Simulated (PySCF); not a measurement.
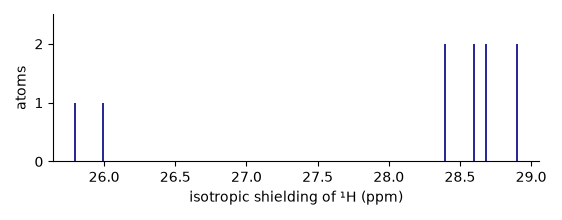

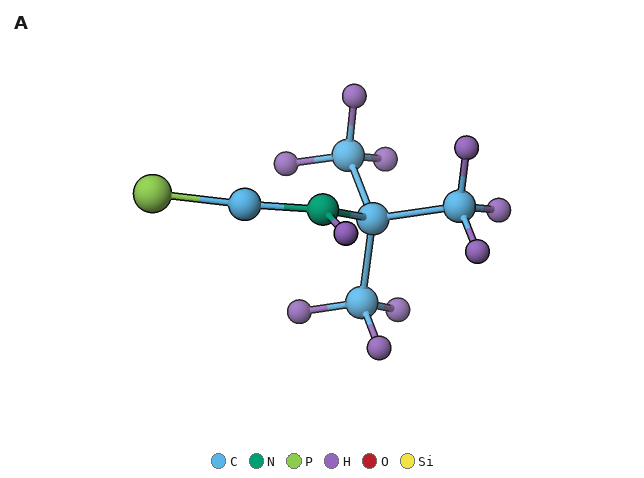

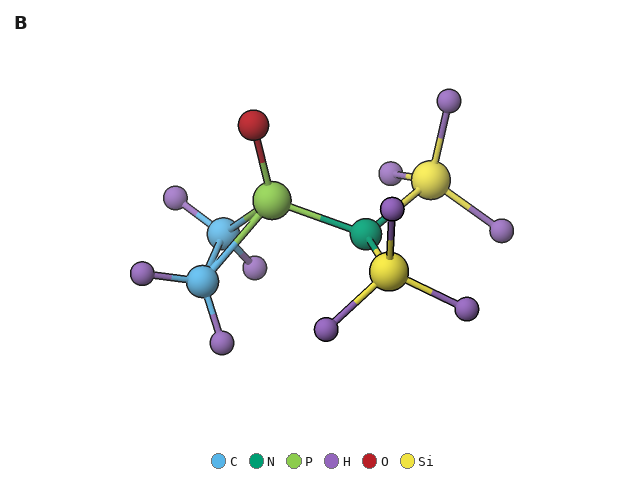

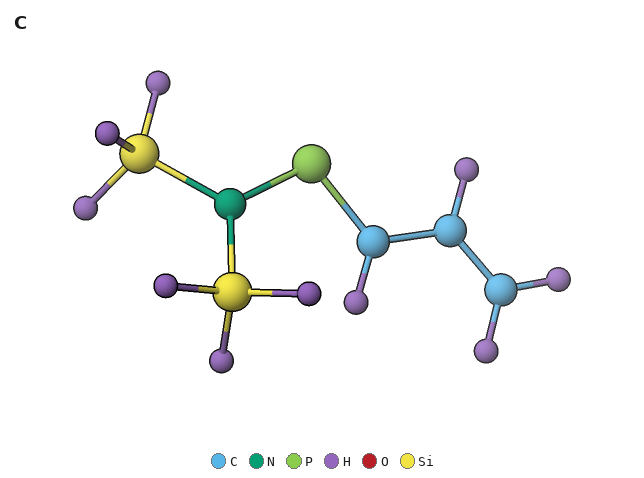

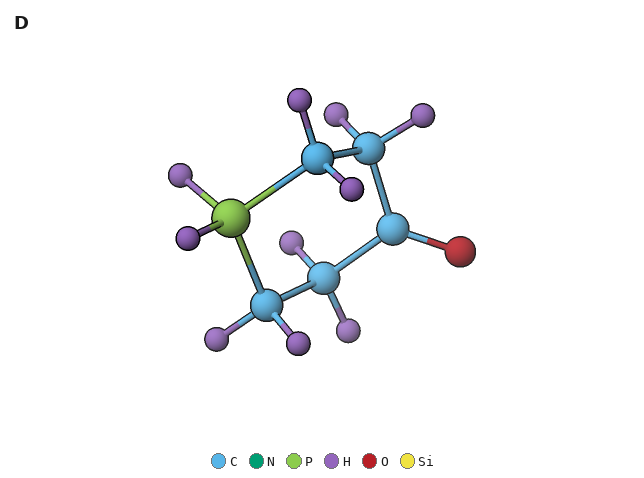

The sticks are computed shieldings of one of the molecules, for one fixed geometry (GFN2-xTB) with near-equal lines merged to their mean. Low shielding means a high chemical shift. Method: GIAO PBE0/pcSseg-1 NMR shielding, non-relativistic, gas phase (PySCF 2.14.0).

Question: Match the spectrum to a structure.

Answer: D, `O=C1CC[PH2+]CC1`. Its 10 H atoms give lines at 25.80, 25.99, 28.39 (2 atoms), 28.60 (2 atoms), 28.68 (2 atoms), 28.90 (2 atoms) ppm.

The geometry is semi-empirical. Around P, Si such bond lengths and angles can be off by a tenth of an ångström or more and by several degrees, and values that hang on the shape move with them.

Cost: 4 timed runs behind this (PBE0/pcSseg-1 NMR shielding; inputs of 17 atoms) took 65 to 86 s of wall time each, on one thread (processor not recorded).
